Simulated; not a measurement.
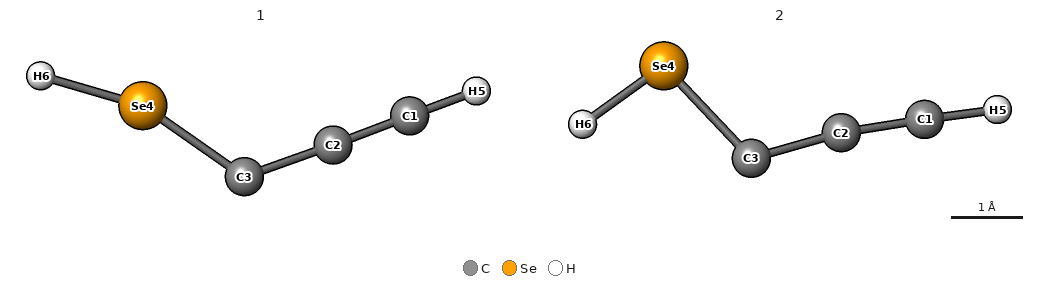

Two geometries of C3H2Se, drawn at one scale. One is the start of a relaxation, the other its converged end. Style: ball-and-stick. Shown at a tilt.

Computed with an electronic-structure code, UKS B3LYP-D4/def2-SVP. Set-up: collinear spin; force threshold 0.02 eV/Å; at most 50 steps.

Which one is relaxed?

Answer. Structure 2 is the relaxed one. The run was meant to prepare an end point of a later path (hydrogen shift) calculation, from a guessed geometry; whether the relaxed structure still is that end point isn't judged here. Over 13 geometry steps the energy falls by 71.6 kcal/mol. The largest force component goes from 3.6 to 0.019 eV/Å. The atom that moves furthest after the best rigid fit is H6 (0.77 Å). Largest moves by element: H 0.77 Å, Se 0.59 Å, C 0.31 Å. Some distances before and after: C3–Se4 1.769 → 1.819 Å, Se4–H6 1.530 → 1.486 Å, C1–C2 1.207 → 1.232 Å, C1–H5 1.050 → 1.074 Å. Among the angles between lasting bonds that change: C3–Se4–H6 160.6° → 96.7°, C2–C3–Se4 124.5° → 116.1°, C1–C2–C3 178.8° → 173.2°. The run took 57 s on 2 threads of Intel(R) Xeon(R) 6975P-C (Granite Rapids), with other jobs on the host, peak memory 0.28 GiB.
